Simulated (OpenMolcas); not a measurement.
## How methods differ on Si2NH5F (SMILES N[Si](F)[SiH3])

Si2NH5F: 9 atoms, total charge 0, spin state doublet. As SMILES, `N[Si](F)[SiH3]`. Geometry: relaxed at PBE0-D4/def2-TZVP. This is one conformer, not always the lowest.

| atom | x (Å) | y (Å) | z (Å) |
| --- | --- | --- | --- |
| N | -0.9770 | 1.3729 | -0.6836 |
| Si | -0.8479 | -0.3224 | -0.5781 |
| F | -0.4955 | -1.0107 | -1.9972 |
| Si | 0.8239 | -0.8830 | 0.9691 |
| H | -1.7423 | 1.8337 | -1.1474 |
| H | -0.1982 | 1.9932 | -0.5288 |
| H | 1.1320 | -2.3318 | 0.8565 |
| H | 2.0785 | -0.1035 | 0.7569 |
| H | 0.3150 | -0.5948 | 2.3356 |

Quantity: the dipole moment, in D. The values are calculated.

| level | kind | program | value (D) | CPU time |
| --- | --- | --- | --- | --- |
| UHF/def2-SVP | Hartree–Fock | OpenMolcas | 2.17 | 16 s |
| UBLYP/def2-SVP | GGA | OpenMolcas | 2.09 | 72 s |
| UPBE/def2-SVP | GGA | OpenMolcas | 2.13 | 71 s |
| U-r2SCAN/def2-SVP | meta-GGA | OpenMolcas | 2.14 | 76 s |
| UM06-L/def2-SVP | meta-GGA | OpenMolcas | 2.13 | 71 s |
| UTPSS/def2-SVP | meta-GGA | OpenMolcas | 2.11 | 79 s |
| UB3LYP/def2-SVP | global hybrid | OpenMolcas | 2.11 | 67 s |
| UPBE0/def2-SVP | global hybrid | OpenMolcas | 2.14 | 63 s |

The values span 2.09 to 2.17 D. Magnitudes only. CPU times are rough (shared hosts): they show what a rung costs within a factor of a few.

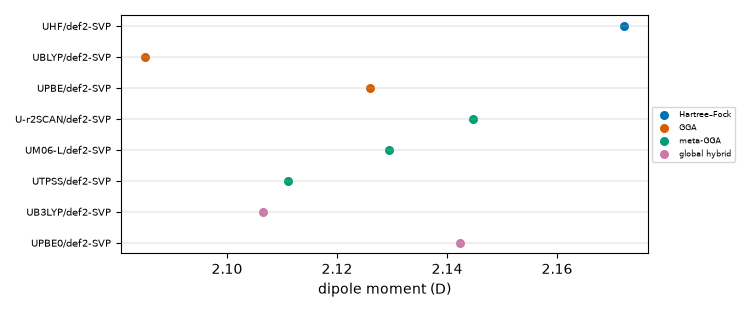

The values of the table, level by level.

Hardware for the timed runs behind this: one thread of AMD EPYC 7R43 (Zen 3). The machines were shared with other jobs.
